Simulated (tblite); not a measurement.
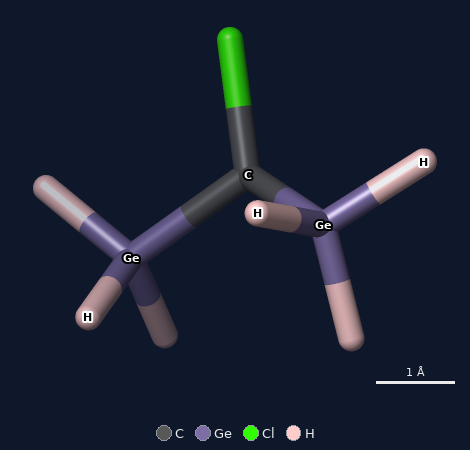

**Figure 1.** The structure as given in the input (stick view, seen at a tilt). Sticks mark near contacts. Bond lengths as drawn: C–Cl 1.75 Å, C–Ge 1.91 to 1.93 Å and Ge–H 1.51 to 1.54 Å.

CH$_{6}$ClGe$_{2}$: geometry relaxation (part 1 of 2)

System: CH$_{6}$ClGe$_{2}$, multiplicity 2, SMILES Cl[C]([GeH3])[GeH3].
Method: GFN2-xTB geometry optimisation, gas phase (tblite 0.8.0).

### Input
```
{"job": {"kind": "relax", "xc": "GFN2-xTB", "basis": "xTB"}, "charge": 0, "multiplicity": 2}
C      0.941729     0.925880     0.841257
Ge    -0.517642     2.152456     0.751359
Ge     2.312963     1.130292    -0.498903
Cl     1.508196     0.486951     2.432784
H     -1.630379     1.707590     1.716316
H     -1.073387     2.192707    -0.651330
H     -0.047927     3.526705     1.156432
H      2.012752     0.264182    -1.693596
H      3.660199     0.758738     0.082588
H      2.347021     2.579554    -0.946392
```

The first line tells a small driver script what to run in tblite; the rest is the geometry in Å.

Launched with:
```bash
OMP_NUM_THREADS=1 python <driver script> task.json out
```

### What the program printed
```
step      E/eV     max force
  0    -367.39096    1.028
  1    -367.42562    0.547
  2    -367.44210    0.378
  3    -367.44630    0.339
  4    -367.45925    0.223
  5    -367.46166    0.167
  6    -367.46765    0.200
  7    -367.47194    0.243
  8    -367.47810    0.208
  9    -367.48246    0.212
 10    -367.48581    0.164
 11    -367.48911    0.219
 12    -367.49350    0.286
 13    -367.49972    0.310
 14    -367.50652    0.319
 15    -367.51147    0.210
 16    -367.51409    0.128
 17    -367.51587    0.122
 18    -367.51854    0.156
 19    -367.52275    0.166
 20    -367.52704    0.164
 21    -367.52947    0.117
 22    -367.53052    0.061
 23    -367.53090    0.060
 24    -367.53123    0.053
 25    -367.53178    0.061
 26    -367.53244    0.067
 27    -367.53282    0.039
 28    -367.53297    0.024
 29    -367.53303    0.020
 30    -367.53309    0.025
 31    -367.53320    0.034
 32    -367.53336    0.039
 33    -367.53353    0.037
 34    -367.53364    0.023
 35    -367.53372    0.029
 36    -367.53380    0.032
 37    -367.53394    0.038
 38    -367.53415    0.050
 39    -367.53441    0.058
 40    -367.53463    0.047
 41    -367.53480    0.038
 42    -367.53496    0.040
 43    -367.53514    0.050
 44    -367.53534    0.044
 45    -367.53556    0.040
 46    -367.53578    0.040
 47    -367.53599    0.042
 48    -367.53614    0.039
 49    -367.53623    0.024
 50    -367.53630    0.026
 51    -367.53641    0.037
 52    -367.53661    0.051
 53    -367.53688    0.064
 54    -367.53710    0.046
 55    -367.53722    0.026
 56    -367.53730    0.026
 57    -367.53743    0.042
 58    -367.53770    0.072
 59    -367.53818    0.098
 60    -367.53878    0.091
 61    -367.53934    0.052
 62    -367.53980    0.059
 63    -367.54025    0.062
 64    -367.54093    0.090
 65    -367.54274    0.171
 66    -367.54466    0.162
 67    -367.55129    0.206
 68    -367.54634    0.389
 69    -367.55648    0.132
 70    -367.55793    0.126
 71    -367.55989    0.065
 72    -367.56059    0.063
 73    -367.56118    0.070
 74    -367.56192    0.069
 75    -367.56302    0.072
 76    -367.56366    0.071
 77    -367.56433    0.062
 78    -367.56468    0.054
 79    -367.56503    0.052
 80    -367.56541    0.040
 81    -367.56573    0.047
 82    -367.56596    0.054
 83    -367.56620    0.050
 84    -367.56649    0.044
 85    -367.56671    0.044
 86    -367.56691    0.043
 87    -367.56704    0.034
 88    -367.56723    0.026
 89    -367.56732    0.020
 90    -367.56736    0.012
 91    -367.56738    0.012
 92    -367.56740    0.014
 93    -367.56743    0.017
 94    -367.56749    0.022
 95    -367.56756    0.024
 96    -367.56763    0.019
 97    -367.56767    0.022
 98    -367.56772    0.018
 99    -367.56777    0.016
100    -367.56781    0.017
101    -367.56784    0.012
102    -367.56789    0.014
103    -367.56793    0.017
104    -367.56798    0.019
105    -367.56803    0.015
106    -367.56807    0.015
107    -367.56810    0.015
108    -367.56813    0.016
109    -367.56816    0.016
110    -367.56819    0.012
111    -367.56823    0.014
112    -367.56828    0.026
113    -367.56835    0.041
114    -367.56850    0.057
115    -367.56880    0.064
116    -367.56926    0.071
117    -367.56962    0.060
118    -367.56990    0.031
119    -367.57004    0.052
120    -367.57023    0.037
121    -367.57041    0.031
122    -367.57054    0.025
123    -367.57059    0.027
124    -367.57061    0.019
125    -367.57065    0.008
```

### Trajectory as extended XYZ (Å, eV, eV/Å), 26 frames, from step=0 to step=125
```
10
Properties=species:S:1:pos:R:3:forces:R:3 step=0 energy=-367.39096
C     0.9417    0.9259    0.8413    0.5990  -0.1560   0.5930
Ge   -0.5176    2.1525    0.7514   -0.9320  -0.0560   0.4290
Ge    2.3130    1.1303   -0.4989    0.4390  -0.1050  -0.0220
Cl    1.5082    0.4870    2.4328   -0.3630   0.1720  -0.7010
H    -1.6304    1.7076    1.7163    0.3840   0.2350  -0.3210
H    -1.0734    2.1927   -0.6513    0.1480   0.0250   0.1990
H    -0.0479    3.5267    1.1564   -0.1180  -0.0370  -0.0470
H     2.0128    0.2642   -1.6936    0.0530   0.1300   0.0580
H     3.6602    0.7587    0.0826   -0.2300   0.0430  -0.1660
H     2.3470    2.5796   -0.9464    0.0200  -0.2500  -0.0220
10
Properties=species:S:1:pos:R:3:forces:R:3 step=5 energy=-367.46166
C     0.9708    0.9667    0.8441    0.0590   0.0170   0.1100
Ge   -0.5514    2.1390    0.7781    0.0140   0.0600  -0.0030
Ge    2.3396    1.1212   -0.4992    0.0230  -0.0220  -0.0050
Cl    1.4768    0.4874    2.4040   -0.0650  -0.0410  -0.0340
H    -1.6238    1.7253    1.7132   -0.1000  -0.0500   0.1240
H    -1.0559    2.1961   -0.6203   -0.0420  -0.0040  -0.0690
H    -0.0824    3.5121    1.1492   -0.0970   0.0890   0.0420
H     2.0232    0.2813   -1.6889    0.0070  -0.0550  -0.0730
H     3.6603    0.7539    0.0661    0.1290  -0.0700   0.0110
H     2.3562    2.5420   -0.9556    0.0730   0.0740  -0.1030
10
Properties=species:S:1:pos:R:3:forces:R:3 step=10 energy=-367.48581
C     1.0062    1.0401    0.8570   -0.0520   0.0290  -0.0170
Ge   -0.5779    2.1461    0.8022    0.0670   0.0780  -0.0470
Ge    2.3791    1.1117   -0.5058   -0.0410   0.0580  -0.0030
Cl    1.4286    0.4507    2.3989    0.0370  -0.0550  -0.0180
H    -1.6511    1.7193    1.7590    0.1270  -0.0500  -0.0920
H    -1.0610    2.1956   -0.6136   -0.0640  -0.0260   0.0610
H    -0.1715    3.5470    1.1658   -0.0850   0.0280   0.0360
H     2.0398    0.2726   -1.7083    0.0200  -0.0210   0.1280
H     3.7135    0.7157    0.0486   -0.1070   0.0040  -0.0460
H     2.4079    2.5263   -1.0132    0.0970  -0.0450  -0.0020
10
Properties=species:S:1:pos:R:3:forces:R:3 step=15 energy=-367.51147
C     1.0234    1.1112    0.8683    0.0830   0.0440   0.0030
Ge   -0.5773    2.1916    0.8072    0.0360  -0.0370   0.0510
Ge    2.3913    1.1281   -0.5049   -0.0220  -0.0250   0.0410
Cl    1.4029    0.3911    2.3729   -0.0270   0.0690  -0.1970
H    -1.6072    1.6794    1.7543   -0.0110  -0.0790   0.0360
H    -1.1058    2.1829   -0.5888    0.0050   0.0450  -0.0110
H    -0.2953    3.6122    1.2040    0.0070   0.0050  -0.0420
H     2.0586    0.2428   -1.6643   -0.1010  -0.0560  -0.0070
H     3.7117    0.6797    0.0158    0.0330  -0.0050   0.1140
H     2.5112    2.5060   -1.0739   -0.0010   0.0400   0.0130
10
Properties=species:S:1:pos:R:3:forces:R:3 step=20 energy=-367.52704
C     1.0727    1.2274    0.8608   -0.0440   0.0570  -0.0490
Ge   -0.5843    2.2133    0.8333   -0.0820   0.0690  -0.0900
Ge    2.4235    1.1297   -0.5116    0.0450  -0.0130  -0.1010
Cl    1.3659    0.3528    2.2869    0.0660  -0.0920   0.1200
H    -1.5772    1.6138    1.7756    0.0650  -0.0290   0.0060
H    -1.1300    2.1969   -0.5601   -0.0040   0.0240   0.0020
H    -0.4064    3.6580    1.2126    0.0320  -0.0580   0.0080
H     2.0278    0.2008   -1.6291   -0.0090   0.0400   0.0700
H     3.7255    0.6455    0.0420   -0.0700   0.0160   0.0500
H     2.5960    2.4867   -1.1199    0.0010  -0.0150  -0.0160
10
Properties=species:S:1:pos:R:3:forces:R:3 step=25 energy=-367.53178
C     1.0667    1.2248    0.8547    0.0080  -0.0150   0.0390
Ge   -0.5875    2.2159    0.8202    0.0100  -0.0360   0.0220
Ge    2.4193    1.1327   -0.5161    0.0000   0.0410   0.0290
Cl    1.3834    0.3507    2.2869   -0.0180   0.0350  -0.0470
H    -1.5585    1.5996    1.7716    0.0050   0.0030   0.0040
H    -1.1356    2.2066   -0.5692   -0.0110   0.0200  -0.0200
H    -0.3866    3.6505    1.2122    0.0020  -0.0100   0.0110
H     2.0139    0.1996   -1.6166    0.0030  -0.0040  -0.0210
H     3.7063    0.6526    0.0652   -0.0060  -0.0040   0.0180
H     2.5922    2.4921   -1.1183    0.0060  -0.0300  -0.0340
10
Properties=species:S:1:pos:R:3:forces:R:3 step=30 energy=-367.53309
C     1.0776    1.2549    0.8578   -0.0030  -0.0020  -0.0250
Ge   -0.5920    2.2178    0.8225    0.0000   0.0030  -0.0010
Ge    2.4258    1.1387   -0.5147   -0.0010  -0.0120  -0.0010
Cl    1.3743    0.3413    2.2661   -0.0030   0.0050   0.0120
H    -1.5448    1.5834    1.7793   -0.0140  -0.0050  -0.0030
H    -1.1459    2.2171   -0.5670   -0.0010   0.0010   0.0120
H    -0.4130    3.6533    1.2210    0.0090  -0.0020   0.0140
H     2.0115    0.1953   -1.6056    0.0060  -0.0060   0.0010
H     3.7023    0.6439    0.0777    0.0000   0.0060   0.0090
H     2.6178    2.4793   -1.1466    0.0070   0.0100  -0.0180
10
Properties=species:S:1:pos:R:3:forces:R:3 step=35 energy=-367.53372
C     1.0720    1.2471    0.8486   -0.0050   0.0030   0.0020
Ge   -0.5931    2.2157    0.8241   -0.0110   0.0030   0.0010
Ge    2.4269    1.1407   -0.5183    0.0000  -0.0060  -0.0010
Cl    1.3732    0.3518    2.2690    0.0140   0.0090  -0.0140
H    -1.5512    1.5808    1.7754   -0.0030  -0.0030   0.0020
H    -1.1489    2.2229   -0.5629   -0.0080   0.0140  -0.0110
H    -0.4013    3.6461    1.2333   -0.0030   0.0050   0.0130
H     2.0167    0.1919   -1.6061    0.0140  -0.0100   0.0000
H     3.6978    0.6499    0.0900    0.0050   0.0090  -0.0090
H     2.6213    2.4782   -1.1625   -0.0030  -0.0230   0.0180
10
Properties=species:S:1:pos:R:3:forces:R:3 step=40 energy=-367.53463
C     1.0637    1.2514    0.8325   -0.0070   0.0000   0.0090
Ge   -0.6030    2.2197    0.8276    0.0030   0.0160  -0.0070
Ge    2.4294    1.1351   -0.5226   -0.0070  -0.0070  -0.0070
Cl    1.3792    0.3677    2.2568    0.0040  -0.0020   0.0150
H    -1.5593    1.5676    1.7721    0.0190   0.0110  -0.0120
H    -1.1631    2.2443   -0.5594    0.0020   0.0280   0.0170
H    -0.4008    3.6438    1.2647   -0.0250  -0.0390  -0.0080
H     2.0351    0.1729   -1.6027    0.0080  -0.0230  -0.0080
H     3.6972    0.6619    0.1019    0.0170  -0.0130   0.0080
H     2.6351    2.4608   -1.1803   -0.0140   0.0280  -0.0070
10
Properties=species:S:1:pos:R:3:forces:R:3 step=45 energy=-367.53556
C     1.0535    1.2467    0.8192    0.0350  -0.0190  -0.0060
Ge   -0.6092    2.2207    0.8269    0.0210  -0.0120   0.0020
Ge    2.4300    1.1277   -0.5279    0.0170   0.0100  -0.0230
Cl    1.3877    0.3870    2.2551   -0.0160   0.0080   0.0060
H    -1.5642    1.5625    1.7646   -0.0080  -0.0190   0.0050
H    -1.1745    2.2771   -0.5541    0.0000   0.0160  -0.0150
H    -0.4017    3.6300    1.2931   -0.0080   0.0290   0.0080
H     2.0579    0.1483   -1.6048    0.0100   0.0110   0.0250
H     3.6994    0.6719    0.1140   -0.0250   0.0000  -0.0100
H     2.6346    2.4531   -1.1955   -0.0260  -0.0240   0.0080
10
Properties=species:S:1:pos:R:3:forces:R:3 step=50 energy=-367.53630
C     1.0531    1.2430    0.8065   -0.0140   0.0130   0.0040
Ge   -0.6092    2.2215    0.8270   -0.0050   0.0010   0.0010
Ge    2.4339    1.1232   -0.5354   -0.0050  -0.0060   0.0250
Cl    1.3894    0.4029    2.2534   -0.0080   0.0020   0.0010
H    -1.5660    1.5511    1.7575    0.0120  -0.0150  -0.0150
H    -1.1834    2.3087   -0.5506    0.0200  -0.0010   0.0010
H    -0.4085    3.6249    1.3189    0.0080   0.0070   0.0070
H     2.0779    0.1284   -1.5993   -0.0070  -0.0060  -0.0090
H     3.6963    0.6785    0.1226    0.0150   0.0010  -0.0030
H     2.6301    2.4429   -1.2100   -0.0160   0.0040  -0.0130
10
Properties=species:S:1:pos:R:3:forces:R:3 step=55 energy=-367.53722
C     1.0458    1.2412    0.7966    0.0150   0.0090   0.0120
Ge   -0.6100    2.2286    0.8276    0.0060  -0.0140  -0.0040
Ge    2.4347    1.1146   -0.5356   -0.0080   0.0040  -0.0130
Cl    1.3846    0.4254    2.2569   -0.0030  -0.0090   0.0080
H    -1.5621    1.5252    1.7378   -0.0100   0.0100  -0.0100
H    -1.1762    2.3471   -0.5497    0.0100  -0.0010  -0.0100
H    -0.4077    3.6194    1.3539    0.0010  -0.0050   0.0170
H     2.0991    0.1060   -1.5940   -0.0170  -0.0160   0.0060
H     3.7019    0.6890    0.1285   -0.0030   0.0240  -0.0080
H     2.6035    2.4283   -1.2315    0.0100  -0.0040   0.0030
```

The GFN2-xTB geometry optimisation behind this (10 atoms in its input) took 1.3 s of wall time on one thread of Intel Xeon 6975P-C. The host was shared, so the time is rough.
